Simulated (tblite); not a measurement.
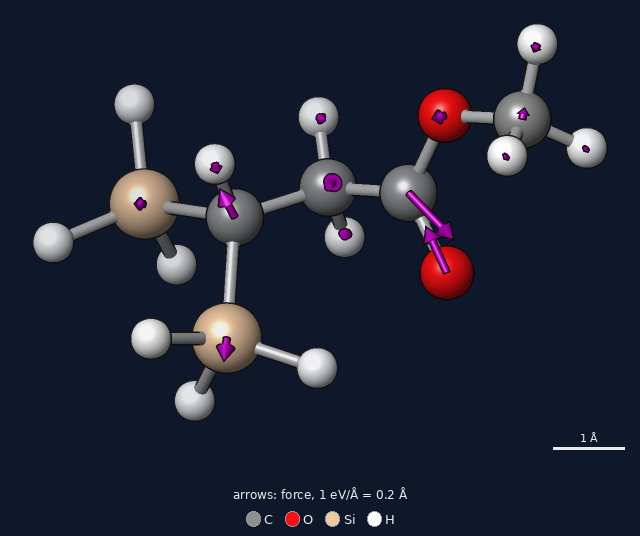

Starting geometry of C$_{4}$H$_{12}$O$_{2}$Si$_{2}$ with the computed forces as purple arrows. A ball-and-stick model, seen at a tilt.

Computed with tblite 0.8.0, GFN2-xTB geometry optimisation, gas phase. 

> What follows when this structure is relaxed?

It isn't relaxed: the largest force vector, on a C atom, is 5.05 eV/Å. The final displacements have little in common with the starting forces (cosine between the two patterns 0.11). After 181 geometry steps the energy has fallen by 0.821 eV. The atom that moves furthest after the best rigid fit is an H atom (1.69 Å). Largest moves by element: H 1.69 Å, O 1.01 Å, C 0.36 Å, Si 0.20 Å. Some distances before and after: O–Si 3.252 → 2.606 Å, C–Si 1.830 → 1.920 Å, C–O 1.272 → 1.208 Å, C–C 1.485 → 1.527 Å. Bond angles that change, for instance: O–C–C 122.6° → 112.7°, H–Si–H 112.5° → 105.6°, Si–C–Si 107.7° → 114.1°. Among other motions, groups turn about C–Si by about 60°, C–C by about 45°, C–O by about 35°. The run took 2.8 s on 1 thread of Intel(R) Xeon(R) Processor @ 2.70GHz (shared host).
